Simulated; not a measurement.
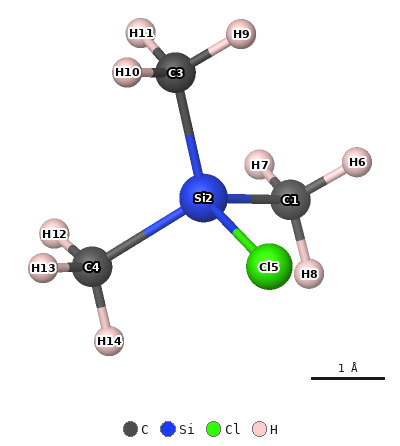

Fig. 1: The structure as given in the input (ball-and-stick view, seen at a tilt; atoms are numbered from 1 in the order of the input). Bond lengths as drawn: Cl–Si 2.08 Å, C–H 1.09 Å and C–Si 1.86 Å.

**Geometry relaxation, with input and output: C$_{3}$H$_{9}$ClSi**

System: C$_{3}$H$_{9}$ClSi, SMILES C[Si](C)(C)Cl.
Method: r2SCAN/def2-SVP, RKS.

The geometry comes from this level: PBE0-D4/def2-TZVP. Figures and captions count atoms from 1; the log counts them from 0 in places.

Input
```yaml
crystal:
  periodic: [false, false, false]
  atoms:
    - {symbol: C, position_ang: [-1.679640, 0.559980, 0.221630]}
    - {symbol: Si, position_ang: [0.108620, 0.309060, -0.233500]}
    - {symbol: C, position_ang: [1.207070, 0.337140, 1.270020]}
    - {symbol: C, position_ang: [0.349340, -1.247580, -1.226910]}
    - {symbol: Cl, position_ang: [0.670330, 1.906760, -1.440460]}
    - {symbol: H, position_ang: [-1.816280, 1.498060, 0.764110]}
    - {symbol: H, position_ang: [-2.029610, -0.257080, 0.859450]}
    - {symbol: H, position_ang: [-2.308980, 0.589150, -0.670580]}
    - {symbol: H, position_ang: [1.092710, 1.274230, 1.819320]}
    - {symbol: H, position_ang: [2.257290, 0.235130, 0.987910]}
    - {symbol: H, position_ang: [0.953250, -0.486500, 1.943870]}
    - {symbol: H, position_ang: [0.068050, -2.124680, -0.636610]}
    - {symbol: H, position_ang: [1.393020, -1.360400, -1.528500]}
    - {symbol: H, position_ang: [-0.265160, -1.233270, -2.129770]}
basis:
  gaussian:
    orbitals: def2-SVP
hamiltonian:
  xc: {name: r2SCAN}
relax: {}
```

Machine: 1 thread of Intel Xeon @ 2.50GHz (Skylake/Cascade Lake), 64 GiB of memory available, shared host.

Command:
```bash
dft run job.yaml --threads 1 --pin off --max-ram 3480MiB --events-out events.jsonl --progress --plain --runs-dir runs
```

Log
```
The last accepted step is kept in runs//last_step.txt (removed where the run ends without a failure and the disk answers)
Functional definition: r2SCAN
  name "r2SCAN"
  parameter k0 = 0.174
  parameter k1 = 0.065
  parameter a1 = 4.9479
  exchange = r2scan_x(k0 = k0, k1 = k1, a1 = a1)
  correlation = r2scan_c
1387 factors; their error is unknown
mean field evaluation 1: about -23634.5045 eV, gradient 7.6e1 eV
mean field evaluation 2: about -23626.4012 eV, gradient 8.9e1 eV
mean field evaluation 4: about -23648.5229 eV, gradient 3.6e0 eV
mean field evaluation 8: about -23648.5600 eV, gradient 4.2e-2 eV
mean field evaluation 16: about -23648.4867 eV, gradient 3.6e-5 eV
mean field -23648.48670345 eV, -869.0658568319 hartree, gradient 5.6e-6 eV, S^2 0.000000; 0 other end points of the search recorded, 0 dependent functions left out
the calculation of the forces begins
reference -23648.48671385 eV, -869.0658572139 hartree; 29, 29 occupied and 94, 94 virtual orbitals, 1387 factors
relax step   1: F+E_penalty+E_count = -23648.48670345 eV  Δ(F+E_penalty+E_count) = +0.000e0 eV  max|allowed force component| = 3.082e-1 eV/Å  Δτ_max = 0.0000 Å  (28 SCF iters, accepted)
these checks for a lower state are left out or cut short: starts, cluster_reference, orbital_swaps, neighbouring_geometries, increment
1387 factors; their error is unknown
mean field -23648.50475970 eV, -869.0665203869 hartree, gradient 1.7e-5 eV, S^2 0.000000; 0 other end points of the search recorded, 0 dependent functions left out
the calculation of the forces begins
reference -23648.50477015 eV, -869.0665207707 hartree; 29, 29 occupied and 94, 94 virtual orbitals, 1387 factors
relax step   2: F+E_penalty+E_count = -23648.50475970 eV  Δ(F+E_penalty+E_count) = -1.806e-2 eV  max|allowed force component| = 8.603e-2 eV/Å  Δτ_max = 0.0260 Å  (28 SCF iters, accepted)
these checks for a lower state are left out or cut short: starts, cluster_reference, orbital_swaps, neighbouring_geometries, increment
1387 factors; their error is unknown
mean field evaluation 32: about -23648.5061 eV, gradient 1.6e-5 eV
mean field -23648.50610920 eV, -869.0665699798 hartree, gradient 1.6e-5 eV, S^2 0.000000; 0 other end points of the search recorded, 0 dependent functions left out
the calculation of the forces begins
reference -23648.50611967 eV, -869.0665703647 hartree; 29, 29 occupied and 94, 94 virtual orbitals, 1387 factors
relax step   3: F+E_penalty+E_count = -23648.50610920 eV  Δ(F+E_penalty+E_count) = -1.349e-3 eV  max|allowed force component| = 4.524e-2 eV/Å  Δτ_max = 0.0102 Å  (28 SCF iters, accepted)
these checks for a lower state are left out or cut short: starts, cluster_reference, orbital_swaps, neighbouring_geometries, increment
1387 factors; their error is unknown
mean field -23648.50627133 eV, -869.0665759380 hartree, gradient 2.2e-5 eV, S^2 0.000000; 0 other end points of the search recorded, 0 dependent functions left out
the calculation of the forces begins
reference -23648.50628180 eV, -869.0665763228 hartree; 29, 29 occupied and 94, 94 virtual orbitals, 1387 factors
relax step   4: F+E_penalty+E_count = -23648.50627133 eV  Δ(F+E_penalty+E_count) = -1.621e-4 eV  max|allowed force component| = 5.285e-3 eV/Å  Δτ_max = 0.0040 Å  (21 SCF iters, accepted)
```

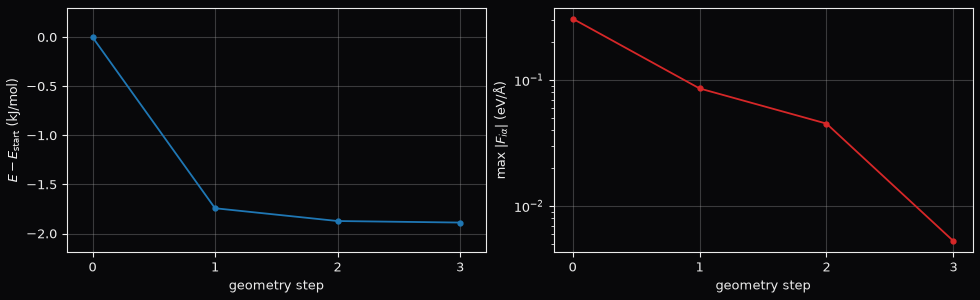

Fig. 2: Progress of the relaxation, step by step (the first geometry is step 0 here and step 1 in the log).

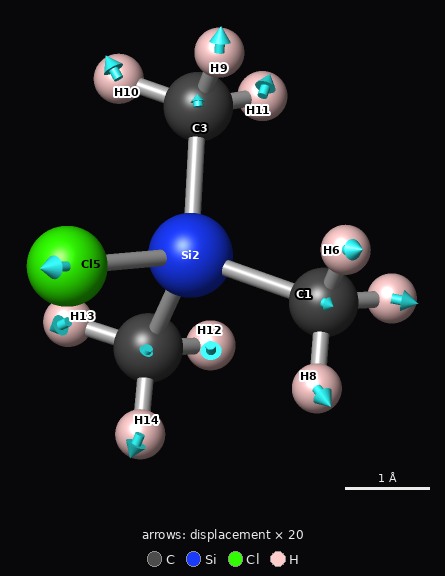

Fig. 3: The starting structure with the displacements as teal arrows, magnified 20 times (ball-and-stick view, seen at a tilt). The two geometries are laid on each other by the best rigid fit. After 3 geometry steps the energy has fallen by 1.89 kJ/mol. The largest force component goes from 0.31 to 0.0053 eV/Å. Cl5 moves most after the best rigid fit: 0.023 Å. Largest moves by element: Cl 0.023 Å, H 0.017 Å, C 0.008 Å, Si 0.002 Å. Distances before and after: Si2–Cl5 2.080 → 2.101 Å, C1–H6 1.092 → 1.102 Å, C1–Si2 1.862 → 1.870 Å. (Atoms are counted from 1 in the order of the input.)

```
1387 factors; their error is unknown
mean field -23648.50627133 eV, -869.0665759380 hartree, gradient 2.2e-5 eV, S^2 0.000000; 1 other end points of the search recorded, 0 dependent functions left out
the calculation of the forces begins
reference -23648.50628180 eV, -869.0665763228 hartree; 29, 29 occupied and 94, 94 virtual orbitals, 1387 factors
Total energy: -23648.50628180 eV, -869.0665763228 hartree
Atom 0 at    -1.686945     0.562125     0.222807 Å, force    -0.002664    -0.000937     0.001521 eV/Å
Atom 1 at     0.109158     0.310559    -0.234605 Å, force     0.001491     0.004354    -0.003265 eV/Å
Atom 2 at     1.212235     0.338337     1.275694 Å, force     0.000957    -0.001227     0.002852 eV/Å
Atom 3 at     0.350696    -1.253199    -1.232037 Å, force    -0.000117    -0.003236    -0.000310 eV/Å
Atom 4 at     0.676607     1.924549    -1.453877 Å, force    -0.001855    -0.005285     0.003993 eV/Å
Atom 5 at    -1.828460     1.508228     0.769009 Å, force     0.000006    -0.000465    -0.000559 eV/Å
Atom 6 at    -2.044031    -0.259508     0.866629 Å, force     0.000860     0.002151    -0.001637 eV/Å
Atom 7 at    -2.324489     0.592279    -0.675024 Å, force     0.000373     0.000201     0.000559 eV/Å
Atom 8 at     1.099553     1.282497     1.831875 Å, force     0.000259    -0.000496    -0.000433 eV/Å
Atom 9 at     2.272463     0.236878     0.994458 Å, force    -0.000622     0.000321     0.000181 eV/Å
Atom 10 at     0.960012    -0.491065     1.958021 Å, force     0.000710     0.002148    -0.001718 eV/Å
Atom 11 at     0.067625    -2.140472    -0.640672 Å, force     0.000718     0.002244    -0.001585 eV/Å
Atom 12 at     1.402431    -1.369935    -1.538138 Å, force    -0.000696     0.000137    -0.000020 eV/Å
Atom 13 at    -0.266845    -1.241273    -2.144163 Å, force     0.000578     0.000090     0.000420 eV/Å
Dipole moment:    -0.127662    -0.363067     0.274280 e Å
```

Trajectory as extended XYZ (Å, eV, eV/Å), 4 frames, from step=1 to step=4
```
14
Properties=species:S:1:pos:R:3:forces:R:3 step=1 energy=-23648.48670
C    -1.6796    0.5600    0.2216    0.1923  -0.0551  -0.0313
Si    0.1086    0.3091   -0.2335   -0.0438  -0.1238   0.0937
C     1.2071    0.3371    1.2700   -0.1330  -0.0299  -0.1492
C     0.3493   -1.2476   -1.2269   -0.0367   0.1485   0.1318
Cl    0.6703    1.9068   -1.4405    0.1040   0.2958  -0.2235
H    -1.8163    1.4981    0.7641   -0.0568   0.2695   0.1553
H    -2.0296   -0.2571    0.8595   -0.1206  -0.2191   0.1803
H    -2.3090    0.5891   -0.6706   -0.1952   0.0136  -0.2481
H     1.0927    1.2742    1.8193   -0.0195   0.2668   0.1686
H     2.2573    0.2351    0.9879    0.3082  -0.0256  -0.0653
H     0.9533   -0.4865    1.9439   -0.0536  -0.2241   0.2048
H     0.0680   -2.1247   -0.6366   -0.0733  -0.2610   0.1468
H     1.3930   -1.3604   -1.5285    0.2971  -0.0458  -0.0976
H    -0.2652   -1.2333   -2.1298   -0.1691  -0.0098  -0.2665
14
Properties=species:S:1:pos:R:3:forces:R:3 step=2 energy=-23648.50476
C    -1.6828    0.5601    0.2227    0.0408   0.0122  -0.0218
Si    0.1104    0.3140   -0.2372   -0.0072  -0.0197   0.0150
C     1.2089    0.3369    1.2729   -0.0152   0.0166  -0.0421
C     0.3496   -1.2506   -1.2284    0.0014   0.0472   0.0062
Cl    0.6774    1.9268   -1.4556    0.0030   0.0084  -0.0063
H    -1.8236    1.5034    0.7687   -0.0230   0.0727   0.0416
H    -2.0357   -0.2614    0.8646   -0.0241  -0.0597   0.0461
H    -2.3188    0.5895   -0.6731   -0.0590   0.0060  -0.0634
H     1.0958    1.2786    1.8280    0.0007   0.0709   0.0502
H     2.2665    0.2344    0.9923    0.0860  -0.0052  -0.0108
H     0.9543   -0.4916    1.9513   -0.0193  -0.0600   0.0479
H     0.0666   -2.1336   -0.6353   -0.0207  -0.0627   0.0437
H     1.3990   -1.3672   -1.5331    0.0790  -0.0182  -0.0312
H    -0.2675   -1.2392   -2.1377   -0.0424  -0.0087  -0.0752
14
Properties=species:S:1:pos:R:3:forces:R:3 step=3 energy=-23648.50611
C    -1.6880    0.5630    0.2226   -0.0063  -0.0144   0.0113
Si    0.1081    0.3076   -0.2323    0.0158   0.0452  -0.0341
C     1.2133    0.3391    1.2763   -0.0043  -0.0145   0.0121
C     0.3511   -1.2536   -1.2333   -0.0049  -0.0157   0.0102
Cl    0.6755    1.9215   -1.4516    0.0021   0.0062  -0.0046
H    -1.8295    1.5094    0.7688    0.0065  -0.0085  -0.0045
H    -2.0453   -0.2586    0.8664   -0.0089   0.0049   0.0000
H    -2.3256    0.5934   -0.6755    0.0099  -0.0022   0.0055
H     1.1007    1.2836    1.8324   -0.0033  -0.0077  -0.0079
H     2.2738    0.2377    0.9949   -0.0114  -0.0005  -0.0022
H     0.9612   -0.4903    1.9588    0.0075   0.0037   0.0059
H     0.0682   -2.1411   -0.6421    0.0026  -0.0053  -0.0083
H     1.4031   -1.3702   -1.5396   -0.0084   0.0048   0.0063
H    -0.2665   -1.2416   -2.1457    0.0031   0.0040   0.0104
14
Properties=species:S:1:pos:R:3:forces:R:3 step=4 energy=-23648.50627
C    -1.6869    0.5621    0.2228   -0.0027  -0.0009   0.0015
Si    0.1092    0.3106   -0.2346    0.0015   0.0044  -0.0033
C     1.2122    0.3383    1.2757    0.0010  -0.0012   0.0029
C     0.3507   -1.2532   -1.2320   -0.0001  -0.0032  -0.0003
Cl    0.6766    1.9245   -1.4539   -0.0019  -0.0053   0.0040
H    -1.8285    1.5082    0.7690    0.0000  -0.0005  -0.0006
H    -2.0440   -0.2595    0.8666    0.0009   0.0022  -0.0016
H    -2.3245    0.5923   -0.6750    0.0004   0.0002   0.0006
H     1.0996    1.2825    1.8319    0.0003  -0.0005  -0.0004
H     2.2725    0.2369    0.9945   -0.0006   0.0003   0.0002
H     0.9600   -0.4911    1.9580    0.0007   0.0021  -0.0017
H     0.0676   -2.1405   -0.6407    0.0007   0.0022  -0.0016
H     1.4024   -1.3699   -1.5381   -0.0007   0.0001   0.0000
H    -0.2668   -1.2413   -2.1442    0.0006   0.0001   0.0004
```

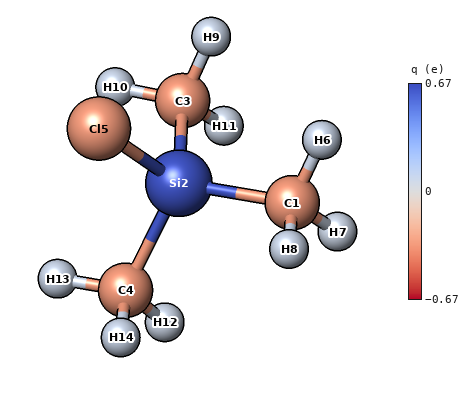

Fig. 4: Mulliken charges, as the colour of each atom (ball-and-stick view, seen at a tilt; atoms are numbered from 1 in the order of the input). By element: C −0.33, Si +0.64, Cl −0.32 and H +0.07 to +0.08 e.

Summary

```csv
quantity,value
outcome,converged
total energy,−869.066576 hartree
basis functions,123
largest force,0.007 eV/Å
SCF solution under orbital rotations,stable
dipole moment,2.27 D
wall time,39 s
peak memory,0.2 GiB
```
